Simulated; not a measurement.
# Relaxation around In on the P site in InP

In on the P site in InP, a crystal with space group F4̄3m: neutral, in a supercell of 54 atoms whose total spin moment was set to 2 μB. The atoms were relaxed with r²SCAN.

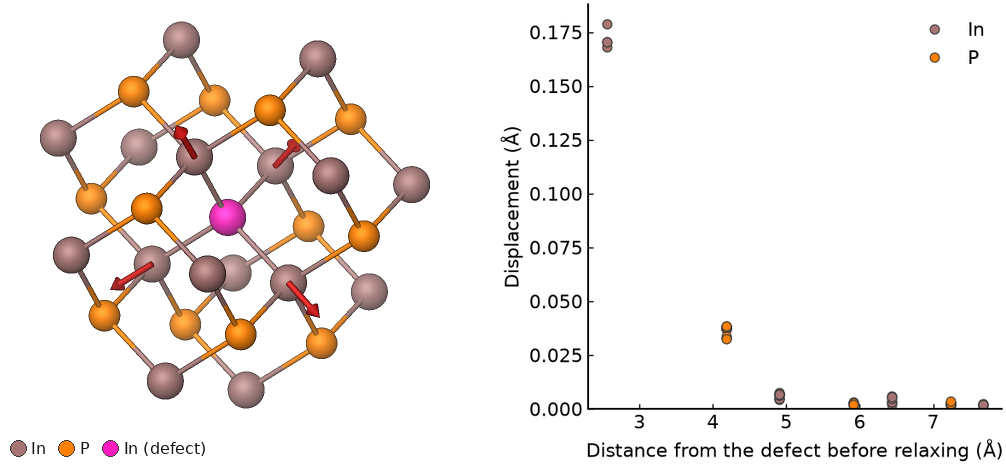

Left: the surroundings of the defect before relaxing, with arrows 8 times as long as the displacements. Right: how far each other atom moves.

The nearest neighbours of the In atom are four In. Their distance from it grows from 2.56 to 2.73 Å on average. The largest displacement of another atom is 0.18 Å; beyond 6.3 Å, half the shortest distance between a defect and its periodic image, no atom moves by more than 0.01 Å.

Cost of the run (relaxation of atoms, r2SCAN, spin-polarised, In14P13, 54 atoms, k-mesh 2×2×2, cutoff 500 eV): 18 min of wall time on 4 threads of Arm Neoverse V2, shared host.
